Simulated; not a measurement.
## CH7NOSn: geometry relaxation (part 2 of 2)

The same run, continued: CH7NOSn; RKS PBE0/def2-SVP. The input holds or restrains some coordinates. It belongs to a series of runs on one base structure; here: pulled along the bonds that form and break, towards end A.

Geometry of the input (Å):
```
Sn -1.0959  0.3587  -1.1648
N  -0.6254  -0.1423  1.1914
O  0.5414  -0.8878  -1.6570
C  1.2204  -0.4975  -0.6586
H  0.5331  -0.2936  0.5423
H  -2.8413  0.8925  -0.1321
H  -0.0218  1.8440  -0.7739
H  -0.8333  -0.9686  1.7319
H  -0.4851  0.6366  1.8171
H  1.8737  0.3701  -0.7774
H  1.7342  -1.3121  -0.1189
```

Trajectory as extended XYZ, continued:
```
11
Properties=species:S:1:pos:R:3:forces:R:3 step=4 energy=-10506.29438
Sn   -1.4684    0.5524   -0.8489    4.4392  -0.9965   1.3901
N    -1.0715   -0.0147    1.1639    0.9831  -0.1517   1.3033
O     0.5444   -0.8408   -1.5623    0.1124   0.1806   0.6183
C     1.5476   -0.6136   -0.6018   -4.2146   1.4509  -1.7072
H     1.0045   -0.3587    0.3084   -1.1109   0.7831   1.4258
H    -2.9349    0.8984   -0.1553   -1.3217   0.1487  -0.4627
H    -0.1599    1.8044   -0.8120   -1.0817  -0.0372  -0.2519
H    -0.8970   -0.9162    1.6572   -0.6919   0.4553  -0.9663
H    -0.5001    0.6212    1.7522   -0.3180  -0.1199  -0.8410
H     2.0194    0.3532   -0.7856    1.5199  -0.3402  -0.1522
H     1.9158   -1.4856   -0.1158    1.6843  -1.3731  -0.3563
11
Properties=species:S:1:pos:R:3:forces:R:3 step=5 energy=-10507.00662
Sn   -1.4946    0.6079   -0.7439    3.1674  -1.4028   1.4594
N    -1.0779    0.0093    1.2131    0.2433   0.2118   0.5276
O     0.5407   -0.8102   -1.5075   -0.0538   0.1430   0.2770
C     1.5833   -0.6388   -0.5769   -3.4198   1.1746  -0.7600
H     1.0519   -0.3406    0.3411   -0.2106   0.3948   0.9818
H    -3.1025    0.9146   -0.2534   -0.3752  -0.1021  -0.8159
H    -0.2913    1.8512   -0.8403   -0.5831   0.4064  -0.1619
H    -0.9389   -0.9192    1.6242   -0.4057   0.1347  -0.5343
H    -0.4563    0.6185    1.7465    0.0275   0.0008  -0.2907
H     2.1659    0.2747   -0.8112    0.8573  -0.6900  -0.0524
H     2.0196   -1.5676   -0.1916    0.7528  -0.2711  -0.6305
11
Properties=species:S:1:pos:R:3:forces:R:3 step=6 energy=-10507.55958
Sn   -1.5137    0.6347   -0.6487    3.2520  -1.2965   1.1185
N    -1.0525    0.0345    1.2785   -0.3372   0.3785   0.0686
O     0.5070   -0.7688   -1.4587   -0.3310   0.2118   0.2002
C     1.5789   -0.6551   -0.5485   -2.4659   1.0325  -0.6166
H     1.0856   -0.3345    0.3876    0.3193   0.1030   0.7273
H    -3.1921    0.8849   -0.4242   -0.0941  -0.2509  -0.6634
H    -0.4059    1.9464   -0.8660   -0.5877   0.2513  -0.0587
H    -0.9579   -0.9253    1.6094   -0.2000   0.1297  -0.2925
H    -0.3795    0.6105    1.7720    0.1543  -0.0348  -0.0560
H     2.2619    0.1895   -0.8237    0.2155  -0.6656   0.0495
H     2.0684   -1.6168   -0.2778    0.0747   0.1410  -0.4769
11
Properties=species:S:1:pos:R:3:forces:R:3 step=7 energy=-10507.96732
Sn   -1.5007    0.6861   -0.6321    3.4129  -1.4649   1.3183
N    -1.0047    0.0755    1.2805   -0.5342   0.5780   0.1798
O     0.4215   -0.6894   -1.3566   -0.3336   0.1203  -0.3132
C     1.5684   -0.6843   -0.5144   -2.4178   1.2228  -0.1298
H     1.1595   -0.3907    0.4745    0.5748  -0.0883   0.4706
H    -3.2267    0.7480   -0.5571    0.2997  -0.2940  -0.5979
H    -0.5300    2.1030   -0.8599   -0.6102   0.0977  -0.0602
H    -0.9505   -0.8995    1.5788   -0.1421   0.2427  -0.2943
H    -0.2745    0.6088    1.7456   -0.0077  -0.1236  -0.0942
H     2.2908    0.1297   -0.7983   -0.0067  -0.6888   0.0025
H     2.0469   -1.6872   -0.3610   -0.2352   0.3982  -0.4816
11
Properties=species:S:1:pos:R:3:forces:R:3 step=8 energy=-10508.42987
Sn   -1.4706    0.7134   -0.5609    3.2835  -1.5123   0.6380
N    -0.9766    0.1177    1.3521   -0.5663   0.5295   0.1376
O     0.3876   -0.6210   -1.3580   -0.1829   0.3942   0.4735
C     1.5547   -0.6980   -0.4916   -2.3863   0.9714  -0.7205
H     1.1704   -0.4206    0.5080    0.6233  -0.1782   0.3394
H    -3.1988    0.6454   -0.7205    0.5108  -0.3120  -0.3193
H    -0.6682    2.2101   -0.8868   -0.4717  -0.0163   0.0710
H    -0.9424   -0.8797    1.5778   -0.0507   0.3492  -0.2076
H    -0.1864    0.5977    1.7847   -0.1758  -0.1940  -0.1642
H     2.3300    0.0616   -0.7809   -0.2135  -0.5097   0.0556
H     2.0003   -1.7268   -0.4239   -0.3706   0.4781  -0.3034
11
Properties=species:S:1:pos:R:3:forces:R:3 step=9 energy=-10508.79168
Sn   -1.4442    0.7381   -0.5561    3.4888  -1.5276   0.9185
N    -0.9272    0.1586    1.3685   -0.8946   0.5187   0.0610
O     0.3289   -0.5008   -1.2709   -0.0019   0.1587  -0.0023
C     1.5420   -0.7145   -0.4599   -2.6971   1.0767  -0.7092
H     1.2017   -0.4675    0.5613    0.7754  -0.2699   0.3010
H    -3.1374    0.5085   -0.8453    0.5333  -0.2882  -0.2006
H    -0.7999    2.3073   -0.8820   -0.3911  -0.0765   0.0527
H    -0.9228   -0.8463    1.5584    0.0031   0.3404  -0.1397
H    -0.1096    0.5975    1.7907   -0.1826  -0.1058  -0.1855
H     2.3538   -0.0101   -0.7631   -0.2297  -0.3079   0.0598
H     1.9146   -1.7708   -0.5014   -0.4036   0.4814  -0.1557
11
Properties=species:S:1:pos:R:3:forces:R:3 step=10 energy=-10509.00582
Sn   -1.4175    0.7862   -0.5204    3.2873  -1.8311   0.6201
N    -0.9052    0.2019    1.4050   -1.1294   0.5968  -0.1330
O     0.3223   -0.4195   -1.2557    0.1111   0.1378   0.1613
C     1.5314   -0.7390   -0.4464   -2.9846   1.2309  -0.9837
H     1.1861   -0.5215    0.5761    0.8309  -0.3187   0.3733
H    -3.0426    0.3642   -0.9357    0.4848  -0.1352  -0.0565
H    -0.9172    2.3919   -0.8688   -0.2667  -0.0349   0.0837
H    -0.8961   -0.8068    1.5461    0.0263   0.1501  -0.0609
H    -0.0631    0.6145    1.7901    0.0345   0.0143  -0.0379
H     2.3663   -0.0654   -0.7330   -0.1043  -0.2116   0.0924
H     1.8355   -1.8065   -0.5573   -0.2900   0.4017  -0.0588
11
Properties=species:S:1:pos:R:3:forces:R:3 step=11 energy=-10509.16499
Sn   -1.4074    0.8189   -0.5133    3.3440  -1.8861   0.6679
N    -0.8653    0.2566    1.4119   -1.2007   0.6390  -0.1480
O     0.3661   -0.2992   -1.2416   -0.1086   0.1631  -0.0061
C     1.5109   -0.7665   -0.4386   -2.7715   1.4482  -0.9539
H     1.1740   -0.6065    0.5941    0.7305  -0.3616   0.4301
H    -2.9358    0.2151   -1.0129    0.2942  -0.0651   0.0008
H    -1.0948    2.4723   -0.8277   -0.1350  -0.0464   0.0374
H    -0.8774   -0.7492    1.5602    0.0367   0.0687  -0.0191
H     0.0028    0.6490    1.7613   -0.0039   0.0159  -0.0637
H     2.4075   -0.1545   -0.6596   -0.0725  -0.1251   0.0586
H     1.7195   -1.8361   -0.6339   -0.1133   0.1495  -0.0041
11
Properties=species:S:1:pos:R:3:forces:R:3 step=12 energy=-10509.22472
Sn   -1.3942    0.8571   -0.4965    3.3007  -1.9999   0.5916
N    -0.8419    0.3028    1.4292   -1.1591   0.7461  -0.1371
O     0.4261   -0.1418   -1.2228    0.0128   0.0396   0.0213
C     1.4952   -0.7909   -0.4324   -2.8697   1.6830  -0.8999
H     1.1320   -0.6933    0.6003    0.7261  -0.4540   0.3734
H    -2.8038    0.0703   -1.0531    0.0704  -0.0003   0.0091
H    -1.2690    2.5292   -0.8211   -0.0224  -0.0550   0.0513
H    -0.8568   -0.7004    1.5894    0.0101   0.0178  -0.0472
H     0.0619    0.6769    1.7005    0.0071  -0.0038   0.0085
H     2.4529   -0.2584   -0.5713   -0.0533  -0.0383   0.0137
H     1.5977   -1.8516   -0.7221   -0.0227   0.0648   0.0152
```

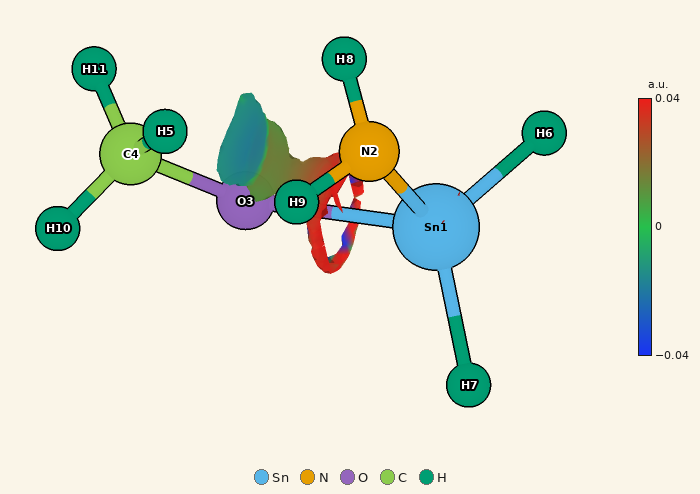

Non-covalent interaction (NCI) plot: the surface where the reduced density gradient is 0.5, for densities under 0.05 a.u., coloured by sign(λ₂)ρ; seen at an oblique angle.

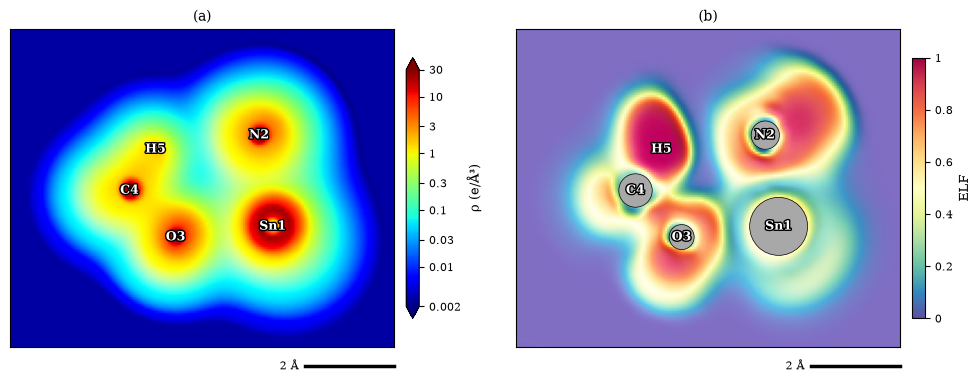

(a) total electron density; (b) electron localisation function on the plane of atoms N2, Sn1 and O3. Grey discs, where drawn, cover atomic cores. Atoms in the plane: Sn, N, O, C and H. Sn–N (2.08 Å): ρ is about 0.67 e/Å³ halfway; the ELF peaks at about 0.90 in the valence shell of N, 0.6 Å from its nucleus, and drops to about 0.15 between the two atoms. Sn–O (2.20 Å): ρ is about 0.47 e/Å³ halfway; the ELF peaks at about 0.80 in the valence shell of O, 0.6 Å from its nucleus, and drops to about 0.15 between the two atoms.

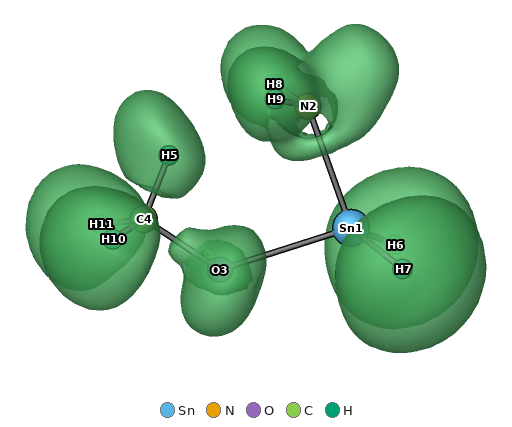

Isosurface of the electron localisation function at 0.75 (green), seen face on. Only the valence region is drawn (cores and ρ < 0.01 e/Å³ removed). Values along some short contacts: C–O (1.48 Å): the ELF peaks at about 0.85 between the atoms, which marks a polar covalent bond. Sn–N (2.08 Å): the ELF peaks at about 0.90 in the valence shell of N, 0.6 Å from its nucleus, and drops to about 0.15 between the two atoms.

Time and hardware: the PBE0/def2-SVP relaxation behind this (11 atoms in its input) took 26 s (wall time) on 2 threads of Intel Xeon 6975P-C (Granite Rapids), with a peak memory of 0.26 GiB. Command: `dft run input.yaml --threads 2 --pin off --max-ram 3072MiB --backend cpu --events-out ev --progress --plain --runs-dir out`. The host was shared with other jobs. The program was a development build.
